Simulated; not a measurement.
# BeS7: from a guess to a relaxed structure, part 2 of 4

Where does this trial cell of BeS7 go when cell and atoms are let free?

DFT PBE, scalar-relativistic, plane waves, PAW. Earlier steps stand in the parts before.

## Step 3: A loose first relaxation

input.yaml, as its differences from that of step 2:

```diff
@@ -27 +27,6 @@
   eigenvalues: true
+relax:
+  adjacent_minimum: "off"
+  f_tol: 0.04
+  max_steps: 70
+  cell: { stress_tol: 0.4 }
```

Command:

```sh
$ dft run input.yaml --threads 1 --pin off --max-ram 2560MiB --backend cpu --events-out ev --progress --plain --runs-dir out
```

The program printed:

```text
Warning: RAYON_NUM_THREADS=1 ignored (pool sized by the plan → 1); use --threads N
Engine: dft, x86_64-unknown-linux-gnu
Pseudopotentials: kind: paw
Pseudopotential: Be, paw, valence charge 2, recommended cutoff 420 eV (normal), Be.paw
Pseudopotential: S, paw, valence charge 6, recommended cutoff 420 eV (normal), S.paw
Functional definition: PBE
  parameter kappa = 0.804
  parameter beta = 0.06672455060314922
  exchange = pbe_x(kappa = kappa, mu = beta*pi^2/3)
  correlation = pbe_c(beta = beta)
Crystal: 8 atoms, lattice volume = 186.990 Å³
Basis set: ecut = 420 eV, 3663 PW (Γ), exchange–correlation on 72×72×96 points (8 copies of the dense FFT grid, shifted against one another)
Bands: 30, of which v1, the nominal top of the filled ones, is band 22 counted from 1 (21 counted from 0)
Symmetry: 16 space group operations
Space group: P4/mmm (ITA 123), of the structure as read, at distance tolerance 5.7e-5 Å
k-points: 18 of 64
Non-local potential: Be, projectors of the file, l = 0: 2, l = 1: 2, l = 2: 1
Non-local potential: S, projectors of the file, l = 0: 2, l = 1: 2, l = 2: 2
PAW form: soft (Blöchl's): semilocal exchange-correlation on the pseudo side does not see the compensation charge
PAW one-centre angular grid: Be, 110 points (default); XC on 64 Gauss nodes
PAW one-centre angular grid: S, 110 points (default); XC on 64 Gauss nodes
Initial density: superposition of atomic densities (neutral atoms: chi_scale 0, normalization atom), corrected by the library's trained network
Initial wavefunctions: pseudopotential atomic-orbital guess
Functional: x = pbe(κ = 0.804, μ = 0.2195149727645171), c = pbe(β = 0.06672455060314922)
SCF iter   1: F=—  HF=-6369.348458 eV  |F-HF|=—  |Δ(HF+E_count)|=         —  Δρ=3.10e-2  dr2=5.06e0  ethr=1.77e-3  ⟨swp⟩=10.8  Hψ=3818  notcnv=0
preconditioner: auto → LDOS  [metal: Δε(μ)=0.012 eV  Ē_g=8.781 eV  σ=0.100 eV  W_gap=0.07  n_scr=28 (ndim 8)  ℏωp=16.3 eV  f_vac=0.266  D(μ)=7.62/eV (n_scr^D=58)  β→1.0]
SCF iter   2: F=—  HF=-6368.682177 eV  |F-HF|=—  |Δ(HF+E_count)|=   6.66e-1  Δρ=1.61e-2  dr2=4.79e-1  ethr=1.77e-3  ⟨swp⟩=3.1  Hψ=1213  notcnv=0  defer=34
SCF iter   3: F=—  HF=-6368.632384 eV  |F-HF|=—  |Δ(HF+E_count)|=   4.98e-2  Δρ=7.00e-3  dr2=2.43e-1  ethr=1.09e-3  ⟨swp⟩=3.0  Hψ=1066  notcnv=0  defer=34
SCF iter   4: F=—  HF=-6368.607207 eV  |F-HF|=—  |Δ(HF+E_count)|=   2.52e-2  Δρ=3.40e-3  dr2=6.42e-2  ethr=5.52e-4  ⟨swp⟩=2.4  Hψ=759  notcnv=0  defer=32
SCF iter   5: F=—  HF=-6368.599222 eV  |F-HF|=—  |Δ(HF+E_count)|=   7.98e-3  Δρ=1.33e-3  dr2=9.62e-3  ethr=1.46e-4  ⟨swp⟩=1.9  Hψ=628  notcnv=0  defer=32
SCF iter   6: F=—  HF=-6368.597608 eV  |F-HF|=—  |Δ(HF+E_count)|=   1.61e-3  Δρ=3.03e-4  dr2=4.06e-4  ethr=2.19e-5  ⟨swp⟩=2.2  Hψ=748  notcnv=0  defer=32
SCF iter   7: F=—  HF=-6368.597574 eV  |F-HF|=—  |Δ(HF+E_count)|=   3.40e-5  Δρ=6.65e-5  dr2=1.44e-5  ethr=9.24e-7  ⟨swp⟩=2.2  Hψ=784  notcnv=0  defer=32
SCF iter   8: F=—  HF=-6368.598156 eV  |F-HF|=—  |Δ(HF+E_count)|=   5.83e-4  Δρ=1.74e-5  dr2=9.62e-7  ethr=3.26e-8  ⟨swp⟩=2.6  Hψ=926  notcnv=0  defer=31
SCF iter   9: F=-6368.598157 eV  HF=-6368.598157 eV  |F-HF|=1.45e-8  |Δ(HF+E_count)|=   3.56e-7  Δρ=4.82e-6  dr2=6.25e-8  ethr=2.27e-10  ⟨swp⟩=12.0  Hψ=3294  notcnv=0
SCF 1 converged in 9 iterations: F = -6368.598157 eV  dr2 = 6.25e-8
relax step   1: F+E_penalty+E_count = -6368.59815679 eV  Δ(F+E_penalty+E_count) = +0.000e0 eV  max|allowed force component| = 2.463e1 eV/Å  Δτ_max = 0.0000 Å  P = +68.302 GPa  Ω = 186.990 Å³  (9 SCF iters, dr2 threshold 1.00e-7 eV, accepted)
Crystal: 8 atoms, lattice volume = 211.745 Å³
Basis set: ecut = 420 eV, 4109 PW (Γ), exchange–correlation on 72×72×96 points (8 copies of the dense FFT grid, shifted against one another)
Initial density: handed on by an earlier stage of this run
Initial wavefunctions: those handed on with the density
SCF iter   1: F=—  HF=-6390.152771 eV  |F-HF|=—  |Δ(HF+E_count)|=         —  Δρ=3.12e-2  dr2=4.74e0  ethr=3.10e-3  ⟨swp⟩=9.5  Hψ=2961  notcnv=0
preconditioner: auto → LDOS  [metal: Δε(μ)=0.061 eV  Ē_g=9.449 eV  σ=0.100 eV  W_gap=0.32  n_scr=36 (ndim 8)  ℏωp=16.5 eV  f_vac=0.262  D(μ)=5.26/eV (n_scr^D=36)  β→1.0]
SCF iter   2: F=—  HF=-6389.593507 eV  |F-HF|=—  |Δ(HF+E_count)|=   5.59e-1  Δρ=2.49e-2  dr2=2.21e0  ethr=3.10e-3  ⟨swp⟩=3.6  Hψ=1486  notcnv=0  defer=43
SCF iter   3: F=—  HF=-6389.132807 eV  |F-HF|=—  |Δ(HF+E_count)|=   4.61e-1  Δρ=4.56e-3  dr2=1.46e-1  ethr=3.10e-3  ⟨swp⟩=3.0  Hψ=1036  notcnv=0  defer=41
SCF iter   4: F=—  HF=-6389.117924 eV  |F-HF|=—  |Δ(HF+E_count)|=   1.49e-2  Δρ=1.07e-3  dr2=6.70e-3  ethr=3.32e-4  ⟨swp⟩=2.1  Hψ=832  notcnv=0  defer=40
SCF iter   5: F=—  HF=-6389.117732 eV  |F-HF|=—  |Δ(HF+E_count)|=   1.93e-4  Δρ=3.55e-4  dr2=4.76e-4  ethr=1.52e-5  ⟨swp⟩=2.2  Hψ=782  notcnv=0  defer=40
SCF iter   6: F=—  HF=-6389.118288 eV  |F-HF|=—  |Δ(HF+E_count)|=   5.56e-4  Δρ=1.53e-4  dr2=5.01e-5  ethr=1.08e-6  ⟨swp⟩=2.3  Hψ=800  notcnv=0  defer=39
SCF iter   7: F=—  HF=-6389.118305 eV  |F-HF|=—  |Δ(HF+E_count)|=   1.73e-5  Δρ=3.40e-5  dr2=1.74e-6  ethr=1.14e-7  ⟨swp⟩=2.2  Hψ=782  notcnv=0  defer=39
SCF iter   8: F=-6389.118307 eV  HF=-6389.118307 eV  |F-HF|=1.88e-8  |Δ(HF+E_count)|=   1.77e-6  Δρ=7.50e-6  dr2=1.48e-7  ethr=1.82e-9  ⟨swp⟩=13.2  Hψ=2839  notcnv=0
the search or the solves at the SCF's close seem to have found levels that the self-consistency loop had missed (the run counts 1). By its estimate they hold under 1e-12 electrons; where the run keeps them, the occupations were computed again with them
SCF 2 converged in 8 iterations: F = -6389.118307 eV  dr2 = 1.48e-7
relax step   2: F+E_penalty+E_count = -6389.11830722 eV  Δ(F+E_penalty+E_count) = -2.052e1 eV  max|allowed force component| = 1.040e1 eV/Å  Δτ_max = 0.1259 Å  P = +27.377 GPa  Ω = 211.745 Å³  energy of the carried Pulay correction = -3.573e-3 eV  (8 SCF iters, dr2 threshold 8.00e-7 eV, accepted)
Crystal: 8 atoms, lattice volume = 240.195 Å³
Basis set: ecut = 420 eV, 4733 PW (Γ), exchange–correlation on 72×72×96 points (8 copies of the dense FFT grid, shifted against one another)
iter 1 solved again at ethr=2.13e-3 eV; its pass at ethr=3.10e-3 eV (dr2=9.38e-1 eV) is discarded
SCF iter   1: F=—  HF=-6395.960590 eV  |F-HF|=—  |Δ(HF+E_count)|=         —  Δρ=1.47e-2  dr2=9.45e-1  ethr=2.13e-3  ⟨swp⟩=1.0  Hψ=3258  notcnv=0
preconditioner: auto → LDOS  [metal: Δε(μ)=0.073 eV  Ē_g=8.877 eV  σ=0.100 eV  W_gap=0.38  n_scr=36 (ndim 8)  ℏωp=15.5 eV  f_vac=0.299  D(μ)=6.32/eV (n_scr^D=36)  β→1.0]
SCF iter   2: F=—  HF=-6395.879260 eV  |F-HF|=—  |Δ(HF+E_count)|=   8.13e-2  Δρ=9.57e-3  dr2=4.21e-1  ethr=2.13e-3  ⟨swp⟩=3.1  Hψ=1318  notcnv=0  defer=4
SCF iter   3: F=—  HF=-6395.775703 eV  |F-HF|=—  |Δ(HF+E_count)|=   1.04e-1  Δρ=2.95e-3  dr2=5.64e-2  ethr=9.57e-4  ⟨swp⟩=2.7  Hψ=1061  notcnv=0  defer=31
SCF iter   4: F=—  HF=-6395.769788 eV  |F-HF|=—  |Δ(HF+E_count)|=   5.92e-3  Δρ=7.52e-4  dr2=3.17e-3  ethr=1.28e-4  ⟨swp⟩=1.4  Hψ=638  notcnv=0  defer=31
SCF iter   5: F=—  HF=-6395.769494 eV  |F-HF|=—  |Δ(HF+E_count)|=   2.94e-4  Δρ=2.70e-4  dr2=4.52e-4  ethr=7.21e-6  ⟨swp⟩=1.9  Hψ=748  notcnv=0  defer=31
SCF iter   6: F=—  HF=-6395.769375 eV  |F-HF|=—  |Δ(HF+E_count)|=   1.19e-4  Δρ=1.32e-4  dr2=8.04e-5  ethr=1.03e-6  ⟨swp⟩=2.6  Hψ=830  notcnv=0  defer=31
SCF iter   7: F=—  HF=-6395.769362 eV  |F-HF|=—  |Δ(HF+E_count)|=   1.27e-5  Δρ=5.52e-5  dr2=2.32e-5  ethr=1.83e-7  ⟨swp⟩=2.0  Hψ=891  notcnv=0  defer=31
SCF iter   8: F=-6395.769358 eV  HF=-6395.769358 eV  |F-HF|=1.77e-7  |Δ(HF+E_count)|=   4.44e-6  Δρ=1.49e-5  dr2=6.61e-7  ethr=1.82e-9  ⟨swp⟩=10.4  Hψ=2853  notcnv=0
the search or the solves at the SCF's close seem to have found levels that the self-consistency loop had missed (the run counts 3). By its estimate they hold under 1e-12 electrons; where the run keeps them, the occupations were computed again with them
SCF 3 converged in 8 iterations: F = -6395.769358 eV  dr2 = 6.61e-7
relax step   3: F+E_penalty+E_count = -6395.76935766 eV  Δ(F+E_penalty+E_count) = -6.651e0 eV  max|allowed force component| = 5.000e0 eV/Å  Δτ_max = 0.1177 Å  P = +13.056 GPa  Ω = 240.195 Å³  energy of the carried Pulay correction = -7.173e-3 eV  (8 SCF iters, dr2 threshold 8.00e-7 eV, accepted)
[... from here on, the SCF cycles and remarks between the steps are left out ...]
relax step   4: F+E_penalty+E_count = -6399.06720454 eV  Δ(F+E_penalty+E_count) = -3.298e0 eV  max|allowed force component| = 1.803e0 eV/Å  Δτ_max = 0.1111 Å  P = +5.517 GPa  Ω = 261.522 Å³  energy of the carried Pulay correction = -9.577e-3 eV  (8 SCF iters, dr2 threshold 8.00e-7 eV, accepted)
relax step   5: F+E_penalty+E_count = -6400.14650564 eV  Δ(F+E_penalty+E_count) = -1.079e0 eV  max|allowed force component| = 9.665e-1 eV/Å  Δτ_max = 0.0575 Å  P = +2.221 GPa  Ω = 275.645 Å³  energy of the carried Pulay correction = -1.105e-2 eV  (8 SCF iters, dr2 threshold 8.00e-7 eV, accepted)
relax step   6: F+E_penalty+E_count = -6400.67958419 eV  Δ(F+E_penalty+E_count) = -5.331e-1 eV  max|allowed force component| = 3.909e-1 eV/Å  Δτ_max = 0.0918 Å  P = +1.397 GPa  Ω = 271.340 Å³  energy of the carried Pulay correction = -1.061e-2 eV  (7 SCF iters, dr2 threshold 8.00e-7 eV, accepted)
relax step   7: F+E_penalty+E_count = -6400.75960646 eV  Δ(F+E_penalty+E_count) = -8.002e-2 eV  max|allowed force component| = 9.048e-2 eV/Å  Δτ_max = 0.0558 Å  P = -0.687 GPa  Ω = 287.721 Å³  energy of the carried Pulay correction = -1.224e-2 eV  (7 SCF iters, dr2 threshold 8.00e-7 eV, accepted)
relax step   8: F+E_penalty+E_count = -6400.78171407 eV  Δ(F+E_penalty+E_count) = -2.211e-2 eV  max|allowed force component| = 4.204e-2 eV/Å  Δτ_max = 0.0127 Å  P = +0.115 GPa  Ω = 280.285 Å³  energy of the carried Pulay correction = -1.152e-2 eV  (6 SCF iters, dr2 threshold 8.00e-7 eV, accepted)
relax step   9: F+E_penalty+E_count = -6400.78353918 eV  Δ(F+E_penalty+E_count) = -1.825e-3 eV  max|allowed force component| = 3.019e-2 eV/Å  Δτ_max = 0.0118 Å  P = -0.042 GPa  Ω = 282.689 Å³  energy of the carried Pulay correction = -1.175e-2 eV  (6 SCF iters, dr2 threshold 1.10e-7 eV, accepted)
relax step  10: F+E_penalty+E_count = -6400.86185411 eV  Δ(F+E_penalty+E_count) = -7.831e-2 eV  max|allowed force component| = 1.867e-2 eV/Å  Δτ_max = 0.0000 Å  P = +0.250 GPa  Ω = 282.689 Å³  stress off target by 5.61e-1 GPa  SCF on the basis re-selected at this cell (its energy is not comparable with the rows above)  (6 SCF iters)
relax step  11: F+E_penalty+E_count = -6400.88982387 eV  Δ(F+E_penalty+E_count) = -2.797e-2 eV  max|allowed force component| = 6.128e-2 eV/Å  Δτ_max = 0.0383 Å  P = +0.124 GPa  Ω = 289.470 Å³  energy of the carried Pulay correction = -1.608e-4 eV  (6 SCF iters, dr2 threshold 7.88e-7 eV, accepted)
relax step  12: F+E_penalty+E_count = -6400.95878774 eV  Δ(F+E_penalty+E_count) = -6.896e-2 eV  max|allowed force component| = 2.039e-1 eV/Å  Δτ_max = 0.0589 Å  P = +0.321 GPa  Ω = 299.001 Å³  energy of the carried Pulay correction = -4.837e-4 eV  (7 SCF iters, dr2 threshold 4.05e-7 eV, accepted)
relax step  13: F+E_penalty+E_count = -6401.07328065 eV  Δ(F+E_penalty+E_count) = -1.145e-1 eV  max|allowed force component| = 1.079e-2 eV/Å  Δτ_max = 0.0712 Å  P = +0.668 GPa  Ω = 312.030 Å³  energy of the carried Pulay correction = -1.119e-3 eV  (7 SCF iters, dr2 threshold 8.00e-7 eV, accepted)
relax step  14: F+E_penalty+E_count = -6401.12491601 eV  Δ(F+E_penalty+E_count) = -5.164e-2 eV  max|allowed force component| = 2.376e-1 eV/Å  Δτ_max = 0.0566 Å  P = +0.757 GPa  Ω = 328.623 Å³  energy of the carried Pulay correction = -1.905e-3 eV  (8 SCF iters, dr2 threshold 8.00e-7 eV, accepted)
relax step  15: F+E_penalty+E_count = -6401.15774261 eV  Δ(F+E_penalty+E_count) = -3.283e-2 eV  max|allowed force component| = 2.463e-1 eV/Å  Δτ_max = 0.0342 Å  P = +0.386 GPa  Ω = 340.599 Å³  energy of the carried Pulay correction = -2.428e-3 eV  (8 SCF iters, dr2 threshold 8.00e-7 eV, accepted)
relax step  16: F+E_penalty+E_count = -6401.16883915 eV  Δ(F+E_penalty+E_count) = -1.110e-2 eV  max|allowed force component| = 1.132e-1 eV/Å  Δτ_max = 0.0143 Å  P = -0.094 GPa  Ω = 350.873 Å³  energy of the carried Pulay correction = -2.852e-3 eV  (7 SCF iters, dr2 threshold 8.00e-7 eV, accepted)
relax step  17: F+E_penalty+E_count = -6401.16977850 eV  Δ(F+E_penalty+E_count) = -9.393e-4 eV  max|allowed force component| = 3.178e-3 eV/Å  Δτ_max = 0.0070 Å  P = +0.003 GPa  Ω = 351.061 Å³  energy of the carried Pulay correction = -2.859e-3 eV  (5 SCF iters, dr2 threshold 8.00e-7 eV, accepted)
Basis set: ecut = 420 eV, 6903 PW (Γ), exchange–correlation on 80×80×144 points (8 copies of the dense FFT grid, shifted against one another)
iter 1 solved again at ethr=2.09e-6 eV; its pass at ethr=3.10e-3 eV (dr2=9.20e-4 eV) is discarded
SCF iter   1: F=—  HF=-6401.193644 eV  |F-HF|=—  |Δ(HF+E_count)|=         —  Δρ=3.21e-4  dr2=6.41e-5  ethr=2.09e-6  ⟨swp⟩=3.0  Hψ=3944  notcnv=0
preconditioner: auto → LDOS  [metal: Δε(μ)=0.033 eV  Ē_g=8.409 eV  σ=0.100 eV  W_gap=0.19  n_scr=38 (ndim 8)  ℏωp=13.1 eV  f_vac=0.363  D(μ)=22.85/eV (n_scr^D=238)  β→1.0]
SCF iter   2: F=—  HF=-6401.194185 eV  |F-HF|=—  |Δ(HF+E_count)|=   5.41e-4  Δρ=2.51e-5  dr2=3.83e-6  ethr=1.46e-7  ⟨swp⟩=2.0  Hψ=888  notcnv=0
SCF iter   3: F=—  HF=-6401.194173 eV  |F-HF|=—  |Δ(HF+E_count)|=   1.20e-5  Δρ=1.33e-5  dr2=1.01e-6  ethr=8.69e-9  ⟨swp⟩=2.0  Hψ=772  notcnv=0
SCF iter   4: F=—  HF=-6401.194173 eV  |F-HF|=—  |Δ(HF+E_count)|=   2.45e-7  Δρ=6.56e-6  dr2=2.12e-7  ethr=2.29e-9  ⟨swp⟩=2.1  Hψ=801  notcnv=0
SCF iter   5: F=—  HF=-6401.194173 eV  |F-HF|=—  |Δ(HF+E_count)|=   4.31e-9  Δρ=4.02e-6  dr2=7.25e-8  ethr=4.82e-10  ⟨swp⟩=2.1  Hψ=699  notcnv=0
SCF iter   6: F=-6401.194173 eV  HF=-6401.194173 eV  |F-HF|=2.17e-9  |Δ(HF+E_count)|=   2.06e-8  Δρ=7.66e-7  dr2=3.80e-9  ethr=1.16e-11  ⟨swp⟩=4.0  Hψ=2337  notcnv=0
SCF 18 converged in 6 iterations: F = -6401.194173 eV  dr2 = 3.80e-9
relax step  18: F+E_penalty+E_count = -6401.19417311 eV  Δ(F+E_penalty+E_count) = -2.439e-2 eV  max|allowed force component| = 9.490e-3 eV/Å  Δτ_max = 0.0000 Å  P = +0.086 GPa  Ω = 351.061 Å³  stress off target by 2.29e-1 GPa  SCF on the basis re-selected at this cell (its energy is not comparable with the rows above)  (6 SCF iters)
basis re-selected at this cell: Δ(F+E_penalty+E_count) = -2.439e-2 eV, ΔP = +0.084 GPa vs the last step (what re-selecting the basis moved, of the pressure what is left beyond the Pulay correction that the steps carried, after the strain that the cell walked since its last selection, with what the two solves' SCF thresholds leave and, on support functions, any second-order correction that the steps lacked; it is no measure of the basis error at this ecutwfc). The dense FFT grid was sized anew with the basis: this SCF ran on 40×40×72 points, the steps before it on 40×40×60, so part of this shift can come from that change (see relax.cell in the input reference). This SCF's stress stands 2.29e-1 GPa from its target on what of the cell is left free (relax.cell.stress_tol is 4.00e-1 GPa) and its largest allowed force component is 9.49e-3 eV/Å (relax.f_tol is 4.00e-2 eV/Å): within both
SCF converged after 6 iterations
Free energy (F): -6401.194173 eV
Harris-Foulkes:  -6401.194173 eV  (|F-HF|=2.17e-9)
Internal energy: -6401.079876 eV  (E = F + TS)
E sigma→0 (E₀):  -6401.137025 eV
Entropy (-TS):   -0.114297 eV (-14.287 meV/atom)
Fermi energy:    -1.347833 eV
--- Per-component energies (eV) ---
  E_band       = -304.219464
  E_kinetic    = 746.192879
  E_local      = -2996.491360  (includes V_loc(G=0)·N_el)
  E_nonlocal   = 210.548704
  E_hartree    = 1193.155690
  E_xc         = -686.405194
  E_vxc        = -614.788262  (∫ρ·V_xc dr)
  E_paw        = -4260.931238  (= ΣΔE_a)
  E_vpaw       = -35.993601  (= ΣTr[D̂ρ^β])
  E_aug_tail   = 0.000011  (compensation charges beyond the density's cutoff)
  E_ewald      = -607.149368
  E_smearing   = -0.114297  (= −TS)
  E_closure    = 0.000000  (closes the sum)
  Σ components = -6401.194173   (vs F -6401.194173, Δ=0.00e0)
--- Forces (eV/Å), atoms counted from 1 ---
  atom   1  Be     0.00000000     0.00000000     0.00000000
  atom   2  S     -0.00415291    -0.00415291     0.00000000
  atom   3  S      0.00415291     0.00415291     0.00000000
  atom   4  S      0.00415291    -0.00415291     0.00000000
  atom   5  S     -0.00415291     0.00415291     0.00000000
  atom   6  S     -0.00000000     0.00000000     0.00948998
  atom   7  S     -0.00000000     0.00000000    -0.00948998
  atom   8  S      0.00000000     0.00000000     0.00000000
  max |Σ_I F_I| component: 1.72e-17 eV/Å
--- Stress (GPa, compression-positive) ---
        0.014669       0.000000       0.000000
        0.000000       0.014669       0.000000
        0.000000       0.000000       0.229163
  P = ⅓ Tr σ = 0.0862 GPa (0.862 kbar)
--- Band table (eV; the first three rows and the last of 18) ---
  k-point 0: bands = ["-17.6431", "-14.5345", "-14.5345", "-13.7226", "-12.0139", "-11.9728", "-11.2528", "-7.6968", "-6.9910", "-6.9910", "-5.9188", "-5.8007", "-3.4024", "-3.2699", "-3.2699", "-2.8204", "-2.2812", "-1.9583", "-1.9583", "-1.2837", "-1.2837", "-1.0246", "-0.7126", "-0.7126", "1.0963", "1.0963", "1.8055", "2.0845", "3.1829", "4.3085"]
  k-point 1: bands = ["-17.6431", "-14.5345", "-14.5345", "-13.7226", "-12.0191", "-11.9674", "-11.2528", "-7.6968", "-6.9910", "-6.9910", "-5.9187", "-5.8086", "-3.3381", "-3.2748", "-3.2748", "-2.8328", "-2.3422", "-1.9219", "-1.9219", "-1.3226", "-1.3226", "-1.0246", "-0.7122", "-0.7122", "1.0963", "1.0963", "1.8055", "2.0846", "3.3456", "4.3108"]
  k-point 2: bands = ["-17.6431", "-14.5345", "-14.5345", "-13.7226", "-12.0234", "-11.9629", "-11.2528", "-7.6968", "-6.9910", "-6.9910", "-5.9186", "-5.8164", "-3.2797", "-3.2797", "-3.2612", "-2.8539", "-2.4069", "-1.8805", "-1.8805", "-1.3665", "-1.3665", "-1.0246", "-0.7117", "-0.7117", "1.0963", "1.0963", "1.8055", "2.0845", "3.6325", "4.0652"]
  k-point 17: bands = ["-17.3133", "-14.7186", "-14.7186", "-14.6762", "-12.0157", "-11.9581", "-9.9485", "-6.8145", "-6.5215", "-6.3752", "-6.3752", "-5.3941", "-3.5200", "-3.4738", "-3.4738", "-3.1117", "-2.8372", "-2.5781", "-2.5781", "-1.9816", "-1.9816", "-1.4539", "-1.4539", "-0.2538", "-0.1317", "1.3325", "1.3325", "2.4301", "4.4514", "4.4514"]
--- Relaxed structure (16 steps of the walk, 16 accepted, 2 SCFs on fresh bases) ---
  F+E_penalty+E_count = -6401.19417311 eV   max|allowed force component| = 9.490e-3 eV/Å   (the final SCF, on the basis selected at the relaxed cell)
  cell:  # Å, volume = 351.0613 Å³
    - [5.7647200836321195, 2.988023868750217e-33, 0.0]
    - [2.0644528547728773e-34, 5.7647200836321195, 0.0]
    - [0.0, 0.0, 10.563955442342284]
  atoms:
    - { symbol: Be, position: [3.9382939706954265e-21, -2.481125201540099e-19, 0.5] }
    - { symbol: S, position: [0.1921001081403648, 0.19210010814036474, -6.179586937535878e-19] }
    - { symbol: S, position: [0.8078998918596353, 0.8078998918596353, -6.179586937535878e-19] }
    - { symbol: S, position: [0.8078998918596353, 0.1921001081403648, -6.179586937535878e-19] }
    - { symbol: S, position: [0.1921001081403648, 0.8078998918596353, -6.179586937535878e-19] }
    - { symbol: S, position: [3.93829397070162e-21, -2.4811252015400923e-19, 0.6767625035463679] }
    - { symbol: S, position: [3.9382939707009485e-21, -2.481125201540091e-19, 0.3232374964536325] }
    - { symbol: S, position: [0.5, 0.5, -6.179586937535878e-19] }
```

Wall time 1.9 min (1 thread of AMD EPYC 7B13 (Zen 3), shared host); peak memory 0.6 GiB.

Step by step:

| step | energy from step 1 (eV/cell) | largest force component (eV/Å) | pressure (GPa) | volume (Å³) |
| --- | --- | --- | --- | --- |
| 1 | 0.0000 | 24.6327 | 68.30 | 186.99 |
| 2 | -20.5201 | 10.4029 | 27.38 | 211.75 |
| 3 | -27.1712 | 4.9996 | 13.06 | 240.19 |
| 4 | -30.4690 | 1.8034 | 5.52 | 261.52 |
| 5 | -31.5483 | 0.9665 | 2.22 | 275.64 |
| 6 | -32.0814 | 0.3909 | 1.40 | 271.34 |
| 7 | -32.1614 | 0.0905 | -0.69 | 287.72 |
| 8 | -32.1836 | 0.0420 | 0.12 | 280.29 |
| 9 | -32.1854 | 0.0302 | -0.04 | 282.69 |
| 10 | -32.2637 | 0.0187 | 0.25 | 282.69 |
| 11 | -32.2917 | 0.0613 | 0.12 | 289.47 |
| 12 | -32.3606 | 0.2039 | 0.32 | 299.00 |
| 13 | -32.4751 | 0.0108 | 0.67 | 312.03 |
| 14 | -32.5268 | 0.2376 | 0.76 | 328.62 |
| 15 | -32.5596 | 0.2463 | 0.39 | 340.60 |
| 16 | -32.5707 | 0.1132 | -0.09 | 350.87 |
| 17 | -32.5716 | 0.0032 | 0.00 | 351.06 |
| 18 | -32.5960 | 0.0095 | 0.09 | 351.06 |

Step 1 is the start. Steps 10, 18 each repeat the geometry before them on a plane-wave basis chosen anew, so the energy can jump there without any move.

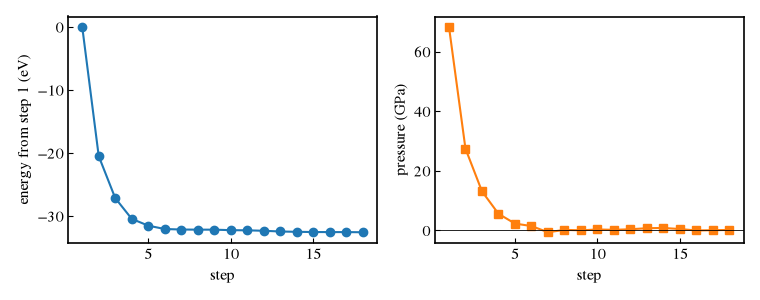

Energy and pressure along the relaxation.

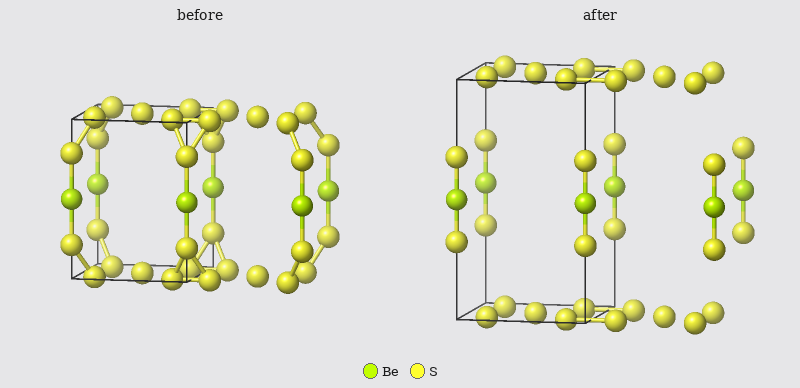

Before and after, at one scale.

|  | before | after | change |
| --- | --- | --- | --- |
| a (Å) | 5.162 | 5.765 | +11.7 % |
| b (Å) | 5.162 | 5.765 | +11.7 % |
| c (Å) | 7.018 | 10.564 | +50.5 % |
| volume (Å³/atom) | 23.37 | 43.88 | +87.7 % |
| shortest distance (Å) | 1.671 | 1.867 | +11.8 % |
| space group (0.01 Å) | P4/mmm | P4/mmm | same |

The end holds layers, chains or molecules that no bond joins, and this functional has no dispersion term, so the space between them comes out too large.

The run keeps the 16 symmetry operations of the start, so it could not have lowered the symmetry.

[end of part 2 of 4]
